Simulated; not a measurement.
## Electronic structure of C₄H₁₂Si in real space

```yaml
atoms:
  - { symbol: Si, position_ang: [-1.1271, -1.2426, 1.2062] }
  - { symbol: C, position_ang: [1.4136, 0.8752, 0.4062] }
  - { symbol: H, position_ang: [-0.4952, -0.7568, 2.4630] }
  - { symbol: H, position_ang: [-1.5067, -2.6679, 1.4068] }
  - { symbol: H, position_ang: [-2.3769, -0.4633, 0.9922] }
  - { symbol: C, position_ang: [0.0408, -1.1432, -0.2675] }
  - { symbol: C, position_ang: [0.5738, 0.2314, -0.6873] }
  - { symbol: C, position_ang: [-0.5429, 1.1627, -1.1360] }
  - { symbol: H, position_ang: [2.2235, 0.2157, 0.7289] }
  - { symbol: H, position_ang: [0.8074, 1.1095, 1.2863] }
  - { symbol: H, position_ang: [1.8600, 1.8093, 0.0560] }
  - { symbol: H, position_ang: [-0.4854, -1.6069, -1.1108] }
  - { symbol: H, position_ang: [0.8815, -1.8100, -0.0403] }
  - { symbol: H, position_ang: [1.2307, 0.0670, -1.5514] }
  - { symbol: H, position_ang: [-0.1368, 2.1027, -1.5180] }
  - { symbol: H, position_ang: [-1.1464, 0.7108, -1.9276] }
  - { symbol: H, position_ang: [-1.2139, 1.4064, -0.3069] }
```

The product side of a reaction path; geometry: PBE0-D4/def2-TZVP.

All numbers below come from RKS PBE0-D4/def2-TZVPP.

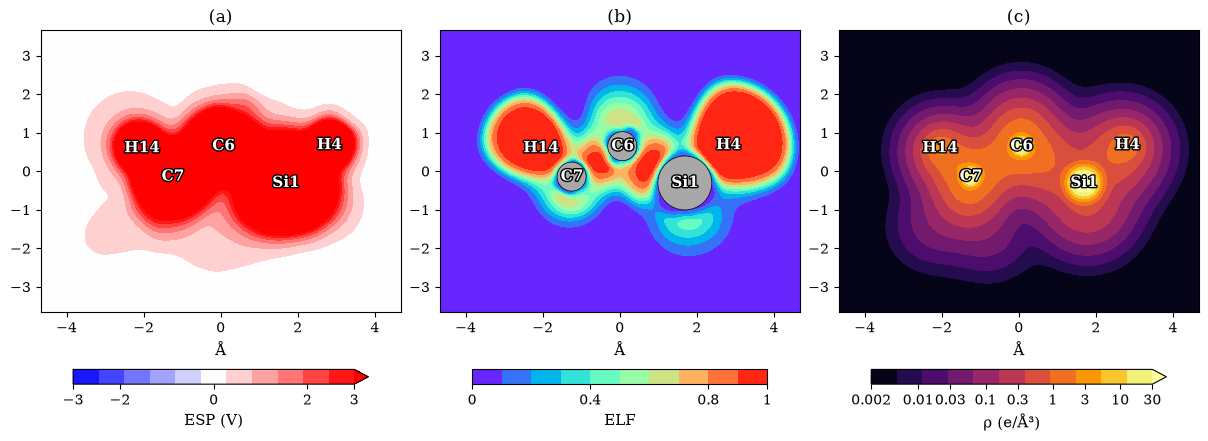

Figure 1. (a) electrostatic potential; (b) electron localisation function; (c) electron density on the plane of atoms H4, Si1 and C6. Grey discs cover the atomic cores in the ELF map.

Interpret the plot.

Answer.
- The section cuts through Si, H and C sites.
- C–C (1.53 Å): the density is about 1.6 e/Å³ at the midpoint; the ELF peaks at about 0.95 between the atoms, as expected for localised, covalent bonding.
- C–Si (1.88 Å): the density is about 0.95 e/Å³ at the midpoint; the ELF peaks at about 0.95 between the atoms, as expected for a shared electron pair.
- C–H (1.10 Å): the density is about 2 e/Å³ at the midpoint; the ELF climbs to about 1 towards the hydrogen, as it does in any bond to H; a covalent bond by its length.
- Si–H (1.49 Å): ρ at the midpoint is about 0.8 e/Å³; the ELF climbs to about 1 towards the hydrogen.
- The potential has no marked negative region in this plane.

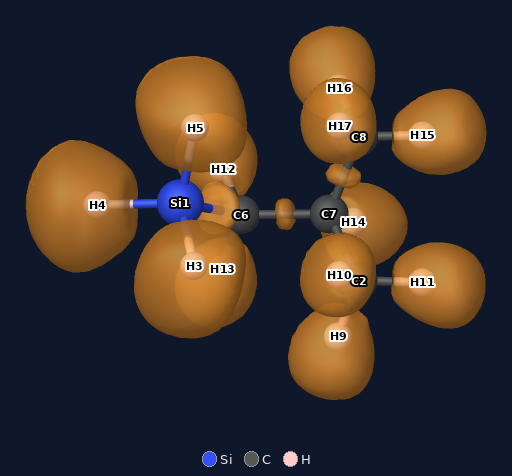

Figure 2. Isosurface of the ELF at 0.9 (orange), seen at a tilt. Core shells and regions of very low density are left out.

What do the ELF domains correspond to?

Answer. The surface consists of three regions between bonded C–C atoms (shared pairs), one region between bonded C–Si atoms (shared pairs) and twelve regions around hydrogen nuclei. Along the contacts the grid gives the following. C–C (1.52 Å): the ELF peaks at about 0.95 between the atoms, as expected for a shared electron pair.

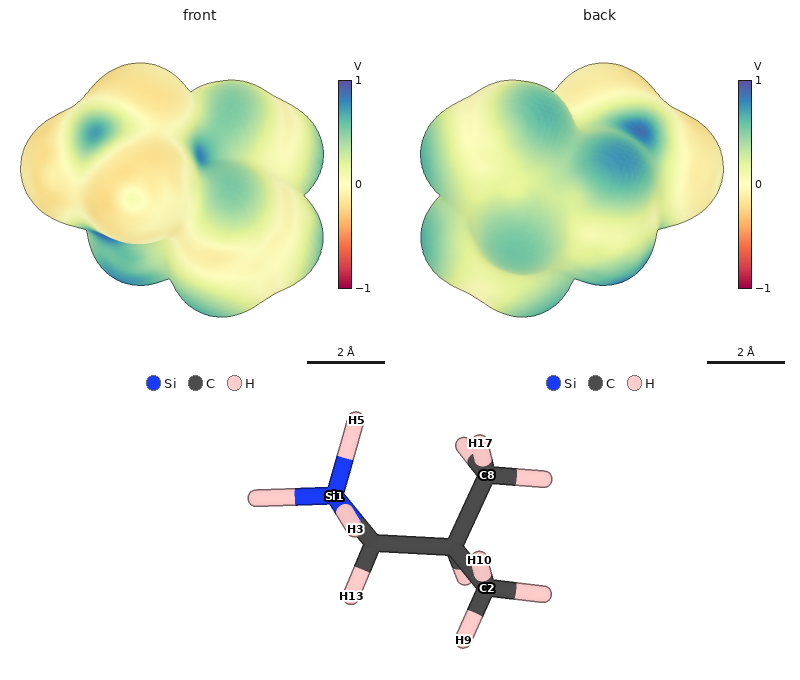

Figure 3. The molecular electrostatic potential painted on the density surface at 0.002 e/bohr³, seen from the front and from behind; the colour scale runs from red (negative) to blue (positive). The bare structure is drawn below in the same view.

Describe the electrostatic potential map.

Answer. The most negative region (about −0.2 V) lies over H3, H4 and H5, the most positive (about +0.8 V) over Si1 and H13.

Cost: the PBE0-D4/def2-TZVPP run behind this (17 atoms in its input) took 3 s (wall time) on 8 threads of Arm Neoverse V1. Command: `dft run in.yaml --threads 8 --pin off --events-out ev --progress --plain --max-ram 19148MiB`. The host was shared, so the time is rough. The program was a development build.
